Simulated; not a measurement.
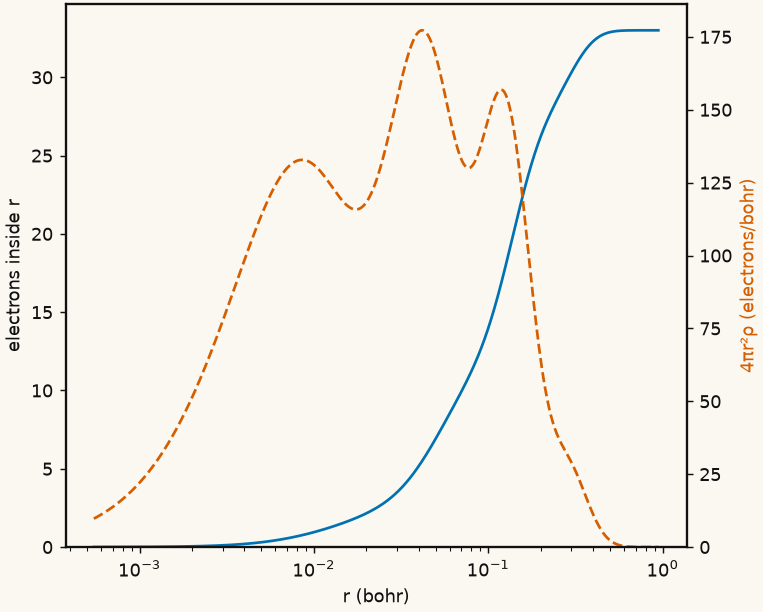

The uranium ion U⁵⁹⁺; electrons: [Ar] 3d10 4s2 4p3 (high spin). Method: scalar-relativistic Kohn-Sham, PBE, spin-polarised, spherical densities, finite nucleus; computed with the in-house radial solver.

The plot shows the number of electrons inside radius r (solid) and the radial density 4πr²ρ (dashed).

Q: Read the plot.

Answer: The count levels off at 33 electrons. Half of them lie within 0.117 bohr, 90 % within 0.280 bohr and 99 % within 0.445 bohr. The radial density has minima at 0.0175 and 0.0774 bohr, where the count stands at 1.9 and 10.9; these part the shells that the density resolves.

Run time: the run behind this took 0.18 s of wall time on one thread (processor not recorded).
